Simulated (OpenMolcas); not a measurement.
# InNH2Cl (SMILES [NH2][In][Cl]): a chain of runs

We compute the energy (UHF/ANO-R0), then a single-point energy (CASSCF(5,5)/ANO-R1), then a calculation of the kind “spin-orbit” (CASSCF(5,5)/ANO-R1), then the energy (PC-NEVPT2(5,5)/ANO-R1), then the energy along one coordinate (CASSCF(5,5)/ANO-R1), then a geometry optimisation of InNH2Cl. 

The calculation is run with OpenMolcas 26.06.

**1. The structure to begin with**

InNH2Cl has 5 atoms, charge 0, and is taken as a doublet. SMILES: `[NH2][In][Cl]`. Geometry: relaxed at PBE0-D4/def2-TZVP. This is one conformer, not always the lowest.

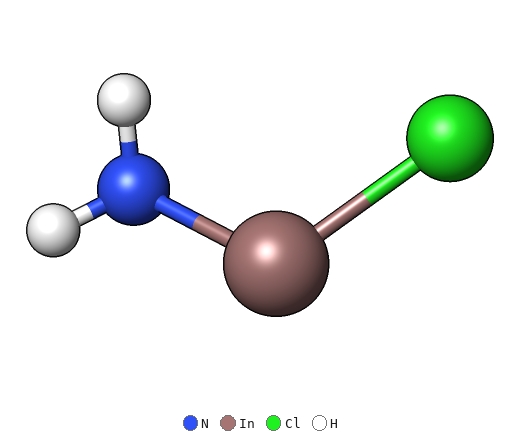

Viewed from a chosen angle; nitrogen blue, indium brown, chlorine green, hydrogen white.

**2. A single-point energy at UHF/ANO-R0 (sfX2C) (run 1)**

The input, coord.xyz:

```xyz
5

N     -0.142600     0.808600    -0.493900
In    -0.411600    -1.217800    -0.153300
Cl     1.391500    -2.211500     1.018700
H     -0.999700     1.283800    -0.756700
H      0.212300     1.263200     0.343800
```

The input, step1.inp:

```
* ClH2InN Hartree-Fock
>>> EXPORT MOLCAS_PRINT=2

&GATEWAY
 Coord
 coord.xyz
 Basis
 ANO-R0
 Group
 NoSym

&SEWARD

&SCF
 UHF
 Spin
 2
 PrOrbitals
 1
```

Command:

```sh
$ export MOLCAS_MEM=1860
$ pymolcas step1.inp > step1.log
```

The log of the run:

```text
--- Start Module: gateway ---
[...]
--- Stop Module: gateway /rc=_RC_ALL_IS_WELL_ ---
--- Start Module: seward ---
[...]
      Basis functions           43
--- Stop Module: seward /rc=_RC_ALL_IS_WELL_ ---
[...]
--- Start Module: scf ---
[...]
       Convergence after  16 Iterations
[...]
::    Total SCF energy                              -6394.6149598965
[...]
      Total spin, S                                     0.5166807000
[...]
      Total electronic charge=   75.000000
      Total            charge=   -0.000000
[...]
      Dipole Moment (debye):
      Origin of the operator (angstrom)=   -0.0086   -1.2259    0.0644
                   X= -2.6594E+00               Y=  1.3447E+00               Z= -4.9926E-01           Total=  3.0215E+00
      Quadrupole Moment (debye*angstrom):
[...]
--- Stop Module: scf /rc=_RC_ALL_IS_WELL_ ---
[...]
```

Wall time 4.5 s (1 thread of Arm Neoverse V2, shared host); peak memory 0.41 GiB.

**3. A single-point energy at CASSCF(5,5)/ANO-R1 (sfX2C, RICD fitting) (run 2)**

coord.xyz is that of step 2.

The input, step2.inp:

```
>>> EXPORT MOLCAS_PRINT=2

&GATEWAY
  Coord=coord.xyz
  Basis=ANO-R0
  Group=NoSym

&SEWARD

&RASSCF
  FileOrb=$CurrDir/step1.UnaOrb
  Alter=4
  1 34 36
  1 35 37
  1 39 41
  1 40 42
  Spin=2
  Nactel=5 0 0
  Inactive=35
  Ras2=5
  OrbListing=Nothing
>>> COPY $Project.RunFile RUNFIL1
>>> COPY $Project.RasOrb INPORB

&GATEWAY
  Coord=coord.xyz
  Basis=ANO-R1
  Group=NoSym
  RICD

&SEWARD
>>> COPY $Project.RunFile RUNFIL2

&EXPBAS

&RASSCF
  FileOrb=$Project.ExpOrb
  Spin=2
  Nactel=5 0 0
  Inactive=35
  Ras2=5
  OrbListing=Few
```

Command:

```sh
$ export MOLCAS_MEM=1860
$ pymolcas step2.inp > step2.log
```

The log of the run:

```text
--- Start Module: gateway ---
[...]
--- Stop Module: gateway /rc=_RC_ALL_IS_WELL_ ---
[...]
      Basis functions           43
[...]
      Number of active orbitals                  5
[...]
      Spin quantum number                      0.5
[...]
      Active orbitals                            5
[...]
      Number of CSFs                            75
[...]
      Number of root(s) required                 1
[...]
      Convergence after 31 iterations
[...]
      printout of CI-coefficients larger than  0.05 for root  1
      energy=   -6394.655141
      conf/sym  11111     Coeff  Weight
             1  22u00  -0.98071 0.96180
             8  u2du0   0.05994 0.00359
            14  022u0   0.06951 0.00483
            33  20u02  -0.08750 0.00766
            38  02u20  -0.09178 0.00842
      Natural orbitals and occupation numbers for root  1
      sym 1:   1.957242   1.974480   1.004016   0.038276   0.025986
      ************************************************************************************************************************
      *                                                    Final results                                                     *
[...]
::    RASSCF root number  1 Total energy:  -6394.65514110
[...]
      Basis functions           85
[...]
--- Start Module: expbas ---
[...]
--- Stop Module: expbas /rc=_RC_ALL_IS_WELL_ ---
--- Start Module: rasscf ---
[...]
      Convergence after 21 iterations
[...]
      Natural orbitals and occupation numbers for root  1
      sym 1:   1.969567   1.978373   1.002172   0.028415   0.021473
      ************************************************************************************************************************
      *                                                    Final results                                                     *
[...]
::    RASSCF root number  1 Total energy:  -6394.98552927
[...]
      Total electronic charge=   75.000000
      Total            charge=   -0.000000
[...]
      Dipole Moment (debye):
      Origin of the operator (angstrom)=   -0.0086   -1.2259    0.0644
                   X= -3.5055E+00               Y=  1.3918E+00               Z= -7.7803E-01           Total=  3.8511E+00
      Quadrupole Moment (debye*angstrom):
[...]
--- Stop Module: rasscf /rc=_RC_ALL_IS_WELL_ ---
[...]
```

It took 21 s on 1 thread of Arm Neoverse V2, shared host; peak memory 0.41 GiB.

**4. A calculation of the kind “spin-orbit” at CASSCF(5,5)/ANO-R1 (sfX2C, RICD fitting, second multiplicity 4, second roots 1) (run 3)**

coord.xyz is that of step 3.

The input, step3.input:

```
* ClH2InN CASSCF

&GATEWAY
 Coord=coord.xyz
 Basis=ANO-R1
 Group=NoSym
 RICD
 AMFI
 AngMom=0.0 0.0 0.0

&SEWARD

&RASSCF
 FileOrb=$CurrDir/step2.RasOrb
 Spin=2
 Nactel=5 0 0
 Inactive=35
 Ras2=5
 OrbListing=Few
>>> COPY $Project.JobIph JOB001

&RASSCF
 FileOrb=$CurrDir/step2.RasOrb
 Spin=4
 Nactel=5 0 0
 Inactive=35
 Ras2=5
 OrbListing=Few
>>> COPY $Project.JobIph JOB002

&RASSI
 NrOfJobIphs=2 all
 SpinOrbit
 SOCoupling=0
```

Command:

```sh
$ export MOLCAS_MEM=1860
$ pymolcas step3.input > step3.log
```

The log of the run:

```text
--- Start Module: gateway ---
[...]
      Basis functions           85
[...]
      Number of active orbitals                  5
[...]
      Spin quantum number                      0.5
[...]
      Active orbitals                            5
[...]
      Number of CSFs                            75
[...]
      Number of root(s) required                 1
[...]
      Convergence after  4 iterations
[...]
      printout of CI-coefficients larger than  0.05 for root  1
      energy=   -6394.985529
      conf/sym  11111     Coeff  Weight
             1  22u00  -0.98557 0.97135
             8  u2du0   0.05077 0.00258
            14  022u0   0.05533 0.00306
            33  20u02  -0.08384 0.00703
            38  02u20  -0.08151 0.00664
      Natural orbitals and occupation numbers for root  1
      sym 1:   1.969568   1.978373   1.002172   0.028414   0.021473
      ************************************************************************************************************************
      *                                                    Final results                                                     *
[...]
::    RASSCF root number  1 Total energy:  -6394.98552927
[...]
      Convergence after 35 iterations
[...]
      Natural orbitals and occupation numbers for root  1
      sym 1:   1.000197   1.981230   0.999999   0.999842   0.018732
      ************************************************************************************************************************
      *                                                    Final results                                                     *
[...]
::    RASSCF root number  1 Total energy:  -6394.83984798
[...]
      Total electronic charge=   75.000000
      Total            charge=   -0.000000
[...]
::    SO-RASSI State    3     Total energy:   -6394.83984797844096
::    SO-RASSI State    4     Total energy:   -6394.83984797844096
::    SO-RASSI State    5     Total energy:   -6394.83984122520997
::    SO-RASSI State    6     Total energy:   -6394.83984122520997
   Eigenvalues of complex Hamiltonian:
   -----------------------------------
  (Shifted by EMIN (a.u.) =      -6394.9855292731)
 SO State       Relative EMIN(au)   Rel lowest level(eV)    D:o, cm**(-1)
     1            -0.0000067532        0.0000000000              0.0000
     2            -0.0000067532        0.0000000000              0.0000
     3             0.1456812946        3.9643737417          31974.8306
     4             0.1456812946        3.9643737417          31974.8306
     5             0.1456880479        3.9645575065          31976.3128
     6             0.1456880479        3.9645575065          31976.3128
[...]
```

Wall time 22 s (1 thread of Arm Neoverse V2, shared host); peak memory 0.28 GiB.

**5. The energy at PC-NEVPT2(5,5)/ANO-R1 (sfX2C, RICD fitting, pt2 variant PC-NEVPT2) (run 4)**

coord.xyz is that of step 4.

The input, step4.inp:

```
&GATEWAY
 Coord
 coord.xyz
 Basis
 ANO-R1
 Group
 NoSym
 RICD

&SEWARD

&RASSCF
 FileOrb
 $CurrDir/step2.RasOrb
 Spin
 2
 Nactel
 5 0 0
 Inactive
 35
 Ras2
 5
 OrbListing
 Few

&CASPT2
 PC-NEVPT2
```

Command:

```sh
$ export MOLCAS_MEM=1860
$ pymolcas step4.inp > step4.log
```

The log of the run:

```text
--- Start Module: gateway ---
[...]
--- Stop Module: gateway /rc=_RC_ALL_IS_WELL_ ---
[...]
      Basis functions           85
[...]
--- Start Module: rasscf ---
[...]
      Number of active orbitals                  5
[...]
      Spin quantum number                      0.5
[...]
      Active orbitals                            5
[...]
      Number of CSFs                            75
[...]
      Number of root(s) required                 1
[...]
      Convergence after  4 iterations
[...]
      printout of CI-coefficients larger than  0.05 for root  1
      energy=   -6394.985529
      conf/sym  11111     Coeff  Weight
             1  22u00  -0.98557 0.97135
             8  u2du0   0.05077 0.00258
            14  022u0   0.05533 0.00306
            33  20u02  -0.08384 0.00703
            38  02u20  -0.08151 0.00664
      Natural orbitals and occupation numbers for root  1
      sym 1:   1.969568   1.978373   1.002172   0.028414   0.021473
      ************************************************************************************************************************
      *                                                    Final results                                                     *
[...]
::    RASSCF root number  1 Total energy:  -6394.98552927
[...]
      Total electronic charge=   75.000000
      Total            charge=   -0.000000
[...]
      Dipole Moment (debye):
      Origin of the operator (angstrom)=   -0.0086   -1.2259    0.0644
                   X= -3.5055E+00               Y=  1.3917E+00               Z= -7.7815E-01           Total=  3.8511E+00
      Quadrupole Moment (debye*angstrom):
[...]
--- Stop Module: rasscf /rc=_RC_ALL_IS_WELL_ ---
[...]
--- Start Module: caspt2 ---
[...]
      E2 (Variational):          -0.6498927103
[...]
      E2 (Variational):          -0.6483030556
      Total energy:           -6395.6338323284
[...]
      Reference weight:           0.85048
[...]
::    PC-NEVPT2 Root  1     Total energy:  -6395.63542198
[...]
--- Stop Module: caspt2 /rc=_RC_ALL_IS_WELL_ ---
[...]
```

Run time: 13 s. Hardware: 1 thread of Arm Neoverse V2, shared host; peak memory 0.28 GiB.

**6. The energy along one coordinate at CASSCF(5,5)/ANO-R1 (sfX2C, RICD fitting) (run 5)**

The input, step5.input:

```
>>> COPY $CurrDir/step2.RasOrb $Project.RasOrb
>>> ForEach K in (1, 2, 3, 4, 5, 6, 7, 8)
&gateway
coord=$CurrDir/point$K.xyz
basis=ANO-R1
group=NoSym
ricd
&seward
&rasscf
fileorb=$Project.RasOrb
spin=2
nactel=5 0 0
inactive=35
ras2=5
orblisting=Nothing
>>> EndDo
```

Command:

```sh
$ export MOLCAS_MEM=1860
$ pymolcas step5.input > step5.log
```

The log of the run:

```text
--- Start Module: gateway ---
[...]
--- Stop Module: gateway /rc=_RC_ALL_IS_WELL_ ---
[...]
      Basis functions           85
[...]
      Number of active orbitals                  5
[...]
      Spin quantum number                      0.5
[...]
      Active orbitals                            5
[...]
      Number of CSFs                            75
[...]
      Number of root(s) required                 1
[...]
      Convergence after  4 iterations
[...]
      Natural orbitals and occupation numbers for root  1
      sym 1:   1.969564   1.978351   1.002173   0.028418   0.021494
      ************************************************************************************************************************
      *                                                    Final results                                                     *
[...]
::    RASSCF root number  1 Total energy:  -6394.98553614
[...]
      Convergence after 16 iterations
[...]
      Natural orbitals and occupation numbers for root  1
      sym 1:   1.968069   1.970956   1.002392   0.030882   0.027702
      ************************************************************************************************************************
      *                                                    Final results                                                     *
[...]
::    RASSCF root number  1 Total energy:  -6394.98043950
[...]
      Convergence after 18 iterations
[...]
      Natural orbitals and occupation numbers for root  1
      sym 1:   1.960950   1.838005   1.004043   0.162967   0.034035
      ************************************************************************************************************************
      *                                                    Final results                                                     *
[...]
::    RASSCF root number  1 Total energy:  -6394.87713905
[...]
      Convergence after 18 iterations
[...]
      Natural orbitals and occupation numbers for root  1
      sym 1:   1.960284   1.675760   1.003759   0.325498   0.034699
      ************************************************************************************************************************
      *                                                    Final results                                                     *
[...]
::    RASSCF root number  1 Total energy:  -6394.84433179
[...]
      Convergence after 16 iterations
[...]
::    RASSCF root number  1 Total energy:  -6394.82524664
[...]
--- Start Module: seward ---
[...]
      Convergence after 15 iterations
[...]
::    RASSCF root number  1 Total energy:  -6394.81912032
[...]
      Total electronic charge=   75.000000
      Total            charge=   -0.000000
[...]
```

Run time: 1.8 min. Hardware: 1 thread of Arm Neoverse V2, shared host; peak memory 0.28 GiB.

The scan, from its lowest point:

| H4–N1 (Å) | energy (kJ/mol) |
| --- | --- |
| 1.015 | 0.0 |
| 1.116 | 13.4 |
| 1.268 | 73.9 |
| 1.471 | 174.6 |
| 1.725 | 284.6 |
| 2.029 | 370.7 |
| 2.435 | 420.8 |
| 3.044 | 436.9 |

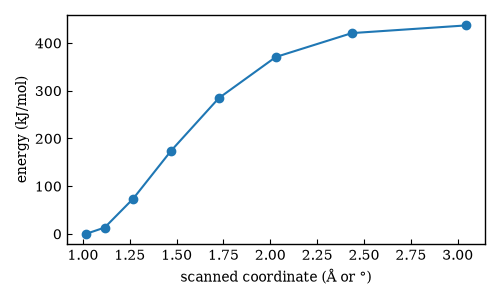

Energy along the scan.

**7. A geometry optimisation at CASSCF(5,5)/ANO-R1 (sfX2C, RICD fitting) (run 6)**

coord.xyz is that of step 5.

The input, step6.inp:

```
* ClH2InN CASSCF

&GATEWAY
  Coord=coord.xyz
  Basis=ANO-R1
  Group=NoSym
  RICD
>>> COPY $CurrDir/step2.RasOrb $Project.RasOrb
>>> EXPORT MOLCAS_MAXITER=40
>>> Do While

&SEWARD

&RASSCF
  FileOrb=$Project.RasOrb
  Spin=2
  Nactel=5 0 0
  Inactive=35
  Ras2=5
  OrbListing=Nothing

&SLAPAF
>>> EndDo
```

Command:

```sh
$ export MOLCAS_MEM=1860
$ pymolcas step6.inp > step6.log
```

The log of the run:

```text
--- Start Module: gateway ---
[...]
--- Stop Module: gateway /rc=_RC_ALL_IS_WELL_ ---
[...]
      Basis functions           85
[...]
      Number of active orbitals                  5
[...]
      Spin quantum number                      0.5
[...]
      Active orbitals                            5
[...]
      Number of CSFs                            75
[...]
      Number of root(s) required                 1
[...]
      Convergence after  4 iterations
[...]
      printout of CI-coefficients larger than  0.05 for root  1
      energy=   -6394.985529
      conf/sym  11111     Coeff  Weight
             1  22u00  -0.98557 0.97135
             8  u2du0   0.05077 0.00258
            14  022u0   0.05533 0.00306
            33  20u02  -0.08384 0.00703
            38  02u20  -0.08151 0.00664
      Natural orbitals and occupation numbers for root  1
      sym 1:   1.969568   1.978373   1.002172   0.028414   0.021473
      ************************************************************************************************************************
      *                                                    Final results                                                     *
[...]
::    RASSCF root number  1 Total energy:  -6394.98552927
[...]
--- Start Module: slapaf ---
[...]
--- Stop Module: slapaf /rc=_RC_INVOKED_OTHER_MODULE_ ---
--- Start Module: last_energy ---
[...]
      Convergence after  4 iterations
[...]
      Natural orbitals and occupation numbers for root  1
      sym 1:   1.970438   1.977900   1.002093   0.027669   0.021900
      ************************************************************************************************************************
      *                                                    Final results                                                     *
[...]
::    RASSCF root number  1 Total energy:  -6394.98614273
[...]
      Total electronic charge=   75.000000
      Total            charge=   -0.000000
[...]
      Dipole Moment (debye):
      Origin of the operator (angstrom)=   -0.0130   -1.2337    0.0296
                   X= -3.4542E+00               Y=  1.3003E+00               Z= -1.0585E+00           Total=  3.8397E+00
      Quadrupole Moment (debye*angstrom):
[...]
--- Stop Module: last_energy /rc=_RC_ALL_IS_WELL_ ---
[...]
```

Run time: 5.8 min. Hardware: 1 thread of Arm Neoverse V2, shared host; peak memory 0.28 GiB.

The path in brief:

| step | energy from the first frame kept (eV) | largest force (eV/Å) |
| --- | --- | --- |
| 0 | 0.0000 | 0.9743 |
| 1 | -0.0056 | 0.4693 |
| 2 | -0.0076 | 0.1736 |
| 3 | -0.0084 | 0.1700 |
| 4 | -0.0106 | 0.2450 |
| 5 | -0.0111 | 0.2090 |
| 6 | -0.0114 | 0.1647 |
| 7 | -0.0115 | 0.1529 |
| 8 | -0.0117 | 0.1457 |
| 9 | -0.0121 | 0.1416 |
| 10 | -0.0127 | 0.1569 |
| 11 | -0.0132 | 0.1814 |
| 12 | -0.0138 | 0.1952 |
| 13 | -0.0148 | 0.1857 |
| 14 | -0.0156 | 0.1357 |
| 15 | -0.0161 | 0.0810 |
| 16 | -0.0164 | 0.0369 |
| 17 | -0.0165 | 0.0349 |
| 18 | -0.0165 | 0.0333 |
| 19 | -0.0166 | 0.0342 |
| 20 | -0.0166 | 0.0253 |
| 21 | -0.0167 | 0.0195 |
| 22 | -0.0167 | 0.0167 |
| 23 | -0.0167 | 0.0169 |
| 24 | -0.0167 | 0.0116 |

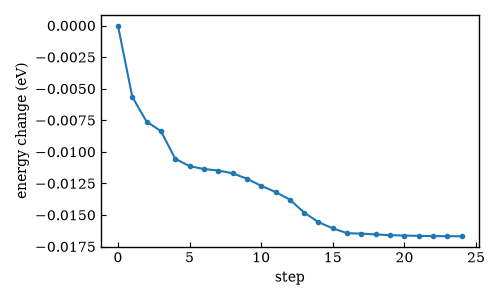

Energy along the run.

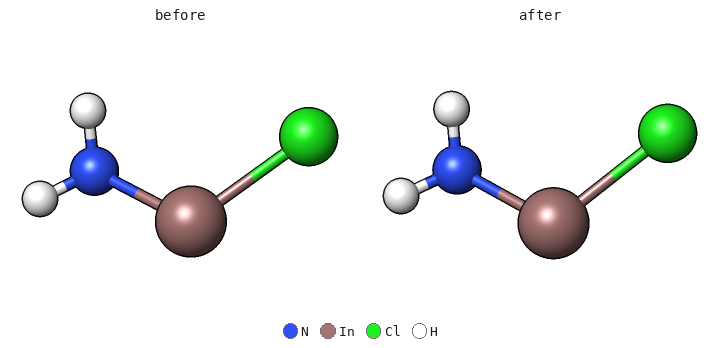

Before and after, at one scale.

After the run. Bond lengths: N1–In2 2.055 Å, In2–Cl3 2.372 Å, N1–H4 1.025 Å, N1–H5 1.006 Å. Angles: N1–In2–Cl3 110.9°, In2–N1–H4 114.8°, In2–N1–H5 114.5°, H4–N1–H5 107.8°.

**8. What came out**

| quantity | value |
| --- | --- |
| run 1, UHF/ANO-R0: total energy | -6394.61496 Eh |
| run 1, UHF/ANO-R0: dipole moment | 3.02 D |
| run 1, UHF/ANO-R0: HOMO energy (highest over α and β) | -8.35 eV |
| run 1, UHF/ANO-R0: LUMO energy (lowest over α and β) | 0.21 eV |
| run 1, UHF/ANO-R0: ⟨S²⟩ | 0.784 |
| run 2, CASSCF(5,5)/ANO-R1: total energy | -6394.98553 Eh |
| run 2, CASSCF(5,5)/ANO-R1: dipole moment (CASSCF density) | 3.85 D |
| run 3, CASSCF(5,5)/ANO-R1: lowest excitation energy within this active space | 3.96 eV |
| run 4, PC-NEVPT2(5,5)/ANO-R1: total energy | -6395.63542 Eh |
| run 4, PC-NEVPT2(5,5)/ANO-R1: dipole moment (CASSCF density) | 3.85 D |
| run 5, CASSCF(5,5)/ANO-R1: lowest energy of the scan | -6394.98554 Eh |
| run 6, CASSCF(5,5)/ANO-R1: total energy at the end | -6394.98614 Eh |
| run 6, CASSCF(5,5)/ANO-R1: dipole moment (CASSCF density) | 3.84 D |

Mulliken charges (run 4, PC-NEVPT2(5,5)/ANO-R1) of the CASSCF density run from -0.69 on N1 to +0.84 on In2. The optimisation (run 6, CASSCF(5,5)/ANO-R1) took 24 steps and changed the energy by -0.017 eV. Mulliken charges (run 6, CASSCF(5,5)/ANO-R1) run from -0.70 on N1 to +0.85 on In2.
